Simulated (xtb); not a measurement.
# CH$_{6}$OSiZn: energy and gradient calculation

The run: energy and gradient calculation of CH$_{6}$OSiZn, SMILES O[SiH2][CH2][ZnH]. Method and program: GFN-FF (xtb 6.7.1).

The geometry was optimised with GFN2-xTB.

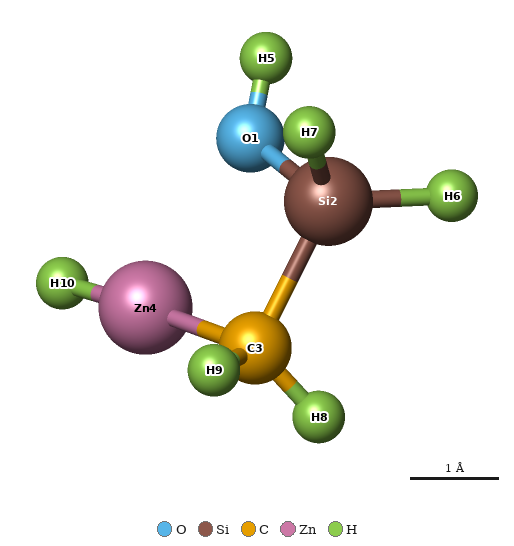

**Figure 1.** The input geometry (ball-and-stick view, seen at a tilt; atoms are numbered from 1 in the order of the input). Sticks mark near contacts. Bond lengths as drawn: C–H 1.09 Å, C–Si 1.88 Å, C–Zn 2.03 Å, H–O 0.96 Å, H–Si 1.47 Å, H–Zn 1.53 Å and O–Si 1.67 Å.

Results in brief

| quantity | value |
| --- | --- |
| outcome | converged |
| total energy | −1.135178 hartree |
| dispersion energy | −0.004489 hartree |
| largest force | 2.911 eV/Å |
| dipole moment | 0.72 D |
| hardware | 1 thread of Arm Neoverse N1, 24 GiB of memory available, shared host |
| peak memory | 0.072 GiB |

Input (mol.coord)
```
$coord
     -1.202593359820      1.067612112464      2.044598629169  o
     -0.239010670517      1.851895697337     -0.859969005890  si
      1.185544250724     -1.294069332335     -1.654366404982  c
      0.285511161265     -3.024638943292      1.651144421940  zn
     -2.041701679020      2.319432837831      3.043885803872  h
     -2.491135243240      2.607292928669     -2.284916990164  h
      1.494308491952      3.994486074699     -0.588181035742  h
      0.344328886894     -2.074684958800     -3.359532427646  h
      3.191106807337     -1.107534466573     -2.064907515831  h
     -0.369135321732     -4.436356954968      4.077913703649  h
$end
```

Command:
```bash
xtb mol.coord -c 0 --gff --grad | tee xtb.out
```

What the program printed
```
* xtb version 6.7.1
   ID    Z sym.   atoms
    1    8 o      1
    2   14 si     2
    3    6 c      3
    4   30 zn     4
    5    1 h      5-10

           -------------------------------------------------
          |                Calculation Setup                |
           -------------------------------------------------

          program call               : xtb mol.coord -c 0 --gff --grad
          coordinate file            : mol.coord
          omp threads                :                     1

molecular fragmentation (1/2 indicates fragments):
1111212112
# atoms in fragment 1/2:     7     3
 fragment masses (1/2) :      124.50        3.02
CMA distance (Bohr)    :   2.341
constraining FC (au)   :  0.0500

          ==================== Thresholds ====================
          CN  :   150.00000
          rep :   500.00000
          disp:  2500.00000
          HB1 :   250.00000
          HB2 :   450.00000

          Pauling EN used:
          Z : 1  EN :  2.20
          Z : 6  EN :  2.55
          Z : 8  EN :  3.44
          Z :14  EN :  1.90
          Z :30  EN :  1.65
          electric field strengths (au): 0.000

           -------------------------------------------------
          |           Force Field Initialization            |
           -------------------------------------------------

          distances ...
          ----------------------------------------
          generating topology and atomic info file ...
          pair mat ...
          computing topology distances matrix with Floyd-Warshall algo ...
          making topology EEQ charges ...
          #fragments for EEQ constrain: 1
          ----------------------------------------
          generating topology and atomic info file ...
          pair mat ...
          computing topology distances matrix with Floyd-Warshall algo ...
          making topology EEQ charges ...
          #fragments for EEQ constrain: 1
          rings ...
          # BATM   35
          # H in HB   4

  atom   neighbors  erfCN metchar sp-hybrid imet pi  qest     coordinates
    1  o       3    2.33   0.00         3    0    0  -0.375   -1.202593    1.067612    2.044599
    2  si      5    3.69   0.09         5    0    0   0.149   -0.239011    1.851896   -0.859969
    3  c       4    3.46   0.00         3    0    0  -0.090    1.185544   -1.294069   -1.654366
    4  zn      4    2.62   0.65         2    2    0   0.147    0.285511   -3.024639    1.651144
    5  h       1    0.98   0.01         0    0    0   0.156   -2.041702    2.319433    3.043886
    6  h       1    0.96   0.01         0    0    0  -0.012   -2.491135    2.607293   -2.284917
    7  h       1    0.96   0.01         0    0    0  -0.012    1.494308    3.994486   -0.588181
    8  h       1    0.97   0.00         0    0    0   0.024    0.344329   -2.074685   -3.359532
    9  h       1    0.97   0.00         0    0    0   0.024    3.191107   -1.107534   -2.064908
   10  h       1    0.96   0.01         0    0    0  -0.012   -0.369135   -4.436357    4.077914

          #atoms :   10
          #bonds :   11
          #angl  :   25
          #tors  :   38
          #nmol  :   1
          #optfrag :   1
           -------------------------------------------------
          |                   G F N - F F                   |
          |          A general generic force-field          |
          |                  Version 1.0.3                  |
           -------------------------------------------------
          Number of HB bonds (bound hydrogen)     4
          Number of HB bonds (unbound hydrogen)   0
          Number of XB bonds                      0

 E+G (total)                   0 d,  0 h,  0 min,  0.000 sec
 distance/D3 list               ...        0 min,  0.000 sec (  0.983%)
 non bonded repulsion           ...        0 min,  0.000 sec (  7.182%)
 dCN                            ...        0 min,  0.000 sec (  9.612%)
 EEQ energy and q               ...        0 min,  0.000 sec (  9.638%)
 D3                             ...        0 min,  0.000 sec (  9.643%)
 EEQ gradient                   ...        0 min,  0.000 sec (  2.937%)
 bonds                          ...        0 min,  0.000 sec (  8.849%)
 bend and torsion               ...        0 min,  0.000 sec ( 22.412%)
 bonded ATM                     ...        0 min,  0.000 sec (  3.716%)
 HB/XB (incl list setup)        ...        0 min,  0.000 sec ( 16.715%)

         :::::::::::::::::::::::::::::::::::::::::::::::::::::
         ::                     SUMMARY                     ::
         :::::::::::::::::::::::::::::::::::::::::::::::::::::
         :: total energy              -1.135177805097 Eh    ::
         :: gradient norm              0.085319691985 Eh/a0 ::
         ::.................................................::
         :: bond energy               -1.142364993649 Eh    ::
         :: angle energy               0.012148501994 Eh    ::
         :: torsion energy             0.000912005855 Eh    ::
         :: repulsion energy           0.050881934944 Eh    ::
         :: electrostat energy        -0.052297862465 Eh    ::
         :: dispersion energy         -0.004489189112 Eh    ::
         :: HB energy                  0.000000000000 Eh    ::
         :: XB energy                  0.000000000000 Eh    ::
         :: bonded atm energy          0.000031797337 Eh    ::
         :: external energy            0.000000000000 Eh    ::
         :: add. restraining           0.000000000000 Eh    ::
         :: total charge              -0.000000000000 e     ::
         :::::::::::::::::::::::::::::::::::::::::::::::::::::

           -------------------------------------------------
          |                Property Printout                |
           -------------------------------------------------

molecular dipole:
                 x           y           z       tot (Debye)
 q only:        0.070       0.107      -0.255       0.725

           -------------------------------------------------
          | TOTAL ENERGY               -1.135177805097 Eh   |
          | GRADIENT NORM               0.085319691985 Eh/α |
           -------------------------------------------------
########################################################################
[WARNING] Runtime exception occurred
-1- gfnff_setup: Could not read topology file.
########################################################################

------------------------------------------------------------------------
------------------------------------------------------------------------
 total:
 *  cpu-time:     0 d,  0 h,  0 min,  0.004 sec
 * ratio c/w:     1.000 speedup
 SCF:
 *  cpu-time:     0 d,  0 h,  0 min,  0.000 sec
 * ratio c/w:     1.000 speedup
```

Standard error
```
normal termination of xtb
```
